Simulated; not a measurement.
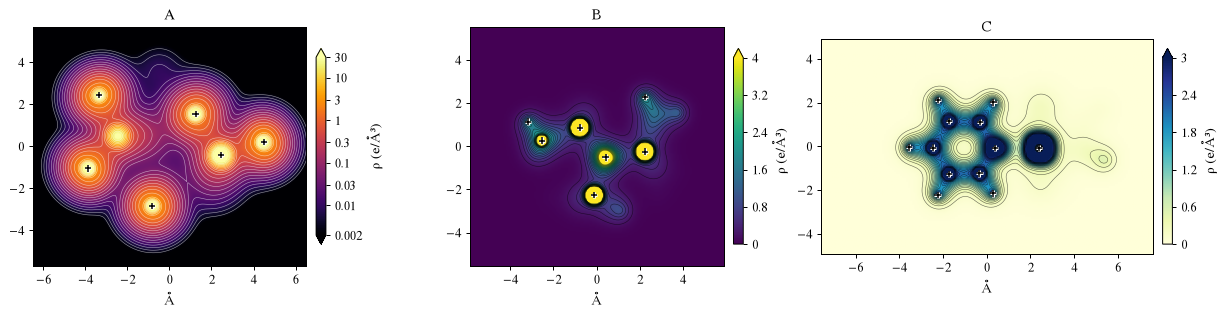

The total electron density of 3 systems, each on a plane through atoms (crosses mark nuclei in the plane).

These are results of UKS PBE0-D4/def2-TZVP, not measurements.

System 1: C11H11Cl2NRu (triplet), the plane of atoms C21, C20 and H25. Geometry: PBE-D4/def2-SVP; core potentials replace the inner electrons of Ru.

```xyz
26

Ru    0.2524    1.1114    0.1096
C    -0.5597    0.3529    1.9369
C     0.7167   -0.3209    1.8645
C     1.9312    0.3840    2.1435
C     1.9228    1.7826    2.2069
C     0.6953    2.4887    2.0097
C    -0.5539    1.7863    2.0020
H    -1.4991   -0.2204    1.9576
H     0.7358   -1.4153    1.7497
H     2.8815   -0.1677    2.1811
H     2.8656    2.3403    2.2975
H     0.6880    3.5868    1.9670
H    -1.4983    2.3505    2.0011
Cl    2.3367    1.1629   -1.0864
Cl   -1.0359    2.6143   -1.1371
N    -0.3813   -0.3849   -1.1403
C    -1.6842   -0.4707   -1.5151
C    -2.1707   -1.5468   -2.2635
C    -1.2927   -2.5671   -2.6547
C     0.0564   -2.4596   -2.2852
C     0.4792   -1.3605   -1.5333
H    -2.3226    0.3710   -1.2117
H    -3.2358   -1.5687   -2.5357
H    -1.6512   -3.4267   -3.2405
H     0.7943   -3.2209   -2.5767
H     1.5296   -1.2017   -1.2471
```

System 2: C8H25NSi3 (SiHMe2(N(SiMe3)2)) (charge +1, doublet), the plane of atoms Si12, N11 and Si16. Geometry: r2SCAN-D4/def2-SVP.

```xyz
37

Si    0.5471    1.7454    0.8167
H     0.1457    1.7122    2.2469
C     2.4142    1.7685    0.6595
H     2.7697    2.7201    1.0904
H     2.7509    1.7197   -0.3864
H     2.8775    0.9453    1.2232
C    -0.3281    3.1573   -0.0334
H     0.1444    3.4658   -0.9753
H    -0.2869    4.0126    0.6627
H    -1.3920    2.9410   -0.2176
N     0.0275    0.1207    0.1533
Si   -0.4916   -1.1172    1.4116
C    -0.6349   -2.8504    0.7389
C     0.7851   -1.1195    2.7806
C    -2.1659   -0.4561    1.9575
Si   -0.0288   -0.2281   -1.6468
C     0.4837    1.2506   -2.6618
C    -1.8227   -0.6414   -2.0126
C     1.1673   -1.6385   -1.9513
H     0.3515   -3.3028    0.5547
H    -1.2500   -2.9638   -0.1644
H    -1.1155   -3.4513    1.5306
H     1.7778   -1.4048    2.3979
H     0.4779   -1.8988    3.4994
H     0.8726   -0.1742    3.3327
H    -2.8910   -0.4566    1.1296
H    -2.5403   -1.1375    2.7410
H    -2.1065    0.5559    2.3838
H    -0.2700    2.0512   -2.6682
H     0.5843    0.8981   -3.7030
H     1.4570    1.6814   -2.3817
H    -2.4717    0.2233   -1.8032
H    -1.8936   -0.8576   -3.0925
H    -2.2098   -1.5132   -1.4679
H     1.2418   -1.7628   -3.0453
H     0.8484   -2.5972   -1.5231
H     2.1745   -1.3972   -1.5765
```

System 3: Cl8Ge4S4 (charge +1, doublet), the plane of atoms Cl6, Ge5 and S8. Geometry: PBE-D4/def2-SVP.

```xyz
16

Ge    2.0643   -1.0529   -1.0787
Cl    3.9412   -0.9091   -2.0726
Cl    0.5328   -1.8184   -2.3628
S     2.3488   -2.2139    0.8087
Ge    0.3387   -1.8595    1.7167
Cl    0.3619   -2.5810    3.7191
Cl   -1.2903   -2.6705    0.5899
S     0.1334    0.4420    1.9196
Ge   -1.9752    0.9884    1.1187
Cl   -3.4262   -0.2436    2.0775
Cl   -2.1347    3.0248    1.7395
S    -2.0778    0.6569   -1.0892
Ge   -0.2497    1.7968   -1.6837
Cl    0.1566    1.4393   -3.7450
Cl   -0.2982    3.8842   -1.2377
S     1.5745    1.1165   -0.4199
```

Question: Which map belongs to which system?

Answer: Panel A is system 3, Cl8Ge4S4: the plane holds Cl, Ge and S. Ge–Cl (2.13 Å): the density is about 0.83 e/Å³ at the midpoint. Panel B is system 2, C8H25NSi3: the plane holds Si, N, C and H. Si–N (1.83 Å): ρ at the midpoint is about 0.91 e/Å³. Panel C is system 1, C11H11Cl2NRu: the plane holds Ru, N, C and H. C–N (1.36 Å): ρ at the midpoint is about 2.4 e/Å³.

Cost: 3 timed runs behind this (PBE0-D4/def2-TZVP single point; inputs of 16 to 37 atoms) took 3.3 to 19 s of wall time each, on one NVIDIA H100 GPU, with 2 threads of AMD EPYC 7R13. Launch command of the longest: `dft run in.yaml --threads 2 --pin off --events-out ev --progress --plain --max-ram 32768MiB --backend cuda --devices 0, --max-vram 18GiB`. The hosts and some GPUs were shared, so the times are rough. The program was a development build.
